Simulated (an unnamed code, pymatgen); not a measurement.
# From a powder pattern to the unit cell

Radiation: neutrons of λ = 1 Å. One phase. Its formula is CrCu4Te2S.

Simulated with pymatgen: kinematic powder neutron diffraction, constant wavelength, bound coherent scattering lengths of natural elements, Lorentz factor 1/(sin² θ cos θ), nuclear scattering alone; no thermal factor. Listed are lines of intensity 0.1 or more between 0° and 45°.

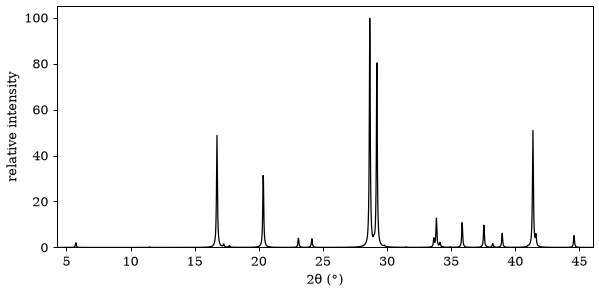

| 2θ (°) | d (Å) | I |
| --- | --- | --- |
| 5.736 | 9.9927 | 2.0 |
| 11.487 | 4.9964 | 0.2 |
| 16.740 | 3.4349 | 48.8 |
| 17.267 | 3.3309 | 1.2 |
| 17.709 | 3.2483 | 0.8 |
| 20.349 | 2.8305 | 32.7 |
| 23.091 | 2.4982 | 4.2 |
| 24.139 | 2.3912 | 3.9 |
| 28.657 | 2.0203 | 100.0 |
| 28.977 | 1.9985 | 1.4 |
| 29.207 | 1.9831 | 80.3 |
| 29.790 | 1.9452 | 0.5 |
| 31.479 | 1.8432 | 0.2 |
| 33.650 | 1.7274 | 3.7 |
| 33.852 | 1.7174 | 12.6 |
| 34.127 | 1.7040 | 2.0 |
| 34.363 | 1.6926 | 0.2 |
| 34.941 | 1.6655 | 0.2 |
| 35.860 | 1.6242 | 11.2 |
| 37.557 | 1.5532 | 10.2 |
| 38.241 | 1.5265 | 1.7 |
| 38.981 | 1.4986 | 6.3 |
| 41.006 | 1.4275 | 0.4 |
| 41.378 | 1.4153 | 50.8 |
| 41.610 | 1.4077 | 4.4 |
| 44.581 | 1.3182 | 5.1 |

Q: What are the crystal system, the lattice parameters and the possible space groups?

A cell with hexagonal axes accounts for every line: 1/d² = 4(h² + hk + k²)/(3a²) + l²/c². Least squares over the listed lines gives 4/(3a²) = 0.084759 and 1/c² = 0.010015 Å⁻².

| 2θ (°) | 1/d² obs | hkl | 1/d² calc |
| --- | --- | --- | --- |
| 5.736 | 0.01001 | 001 | 0.01001 |
| 11.487 | 0.04006 | 002 | 0.04006 |
| 16.740 | 0.08476 | 100 | 0.08476 |
| 17.267 | 0.09014 | 003 | 0.09013 |
| 17.709 | 0.09477 | 101 | 0.09477 |
| 20.349 | 0.12482 | 102 | 0.12482 |
| 23.091 | 0.16023 | 004 | 0.16023 |
| 24.139 | 0.17489 | 103 | 0.17489 |
| 28.657 | 0.24499 | 104 | 0.24499 |
| 28.977 | 0.25037 | 005 | 0.25037 |
| 29.207 | 0.25428 | 110 | 0.25428 |
| 29.790 | 0.26430 | 111 | 0.26429 |
| 31.479 | 0.29434 | 112 | 0.29434 |
| 33.650 | 0.33512 | 105 | 0.33512 |
| 33.852 | 0.33904 | 200 | 0.33904 |
| 34.127 | 0.34441 | 113 | 0.34441 |
| 34.363 | 0.34904 | 201 | 0.34905 |
| 34.941 | 0.36052 | 006 | 0.36053 |

(The table shows the first 18 lines; the rest index alike.) Cell: a = 3.9662 Å, c = 9.9927 Å; volume 136.1 Å³.

In the true structure no condition holds for general hkl: the lattice is primitive. The space group sets no further condition on zones or rows. Absences alone leave P3, P-3, P312, P321, P3m1, P31m, P-31m, P-3m1, P6, P-6, P6/m, P622, P6mm, P-6m2, P-62m and P6/mmm; intensities must choose among them.

In the model, 1 formula unit of CrCu4Te2S fills the cell, 17.0 Å³ a site, density 7.24 g/cm³.

Structure used (CrCu₄Te₂S, P-6m2 (no. 187)):

| site | atom | x | y | z |
| --- | --- | --- | --- | --- |
| 2h | Te | 1/3 | 2/3 | 0.7197 |
| 2g | Cu | 0 | 0 | 0.8831 |
| 2g | Cu | 0 | 0 | 0.3793 |
| 1f | Cr | 2/3 | 1/3 | 1/2 |
| 1e | S | 2/3 | 1/3 | 0 |

The structure is made up (other elements in a known structure type) and was relaxed with DFT (PBEsol) in that symmetry; it need not be stable.

Wall times of the underlying runs (CrCu4Te2S), all on 4 threads of Arm Neoverse V1, shared host:

| program | run | level | atoms | k-mesh | cutoff | wall time |
| --- | --- | --- | --- | --- | --- | --- |
| pymatgen | neutron powder pattern | – | – | – | – | 1.4 s |
| unnamed code | cell relaxation | PBEsol, spin-polarised | 8 | 8×8×3 | 420 eV | 2.2 min |

[A formula made up here can match a known compound.]
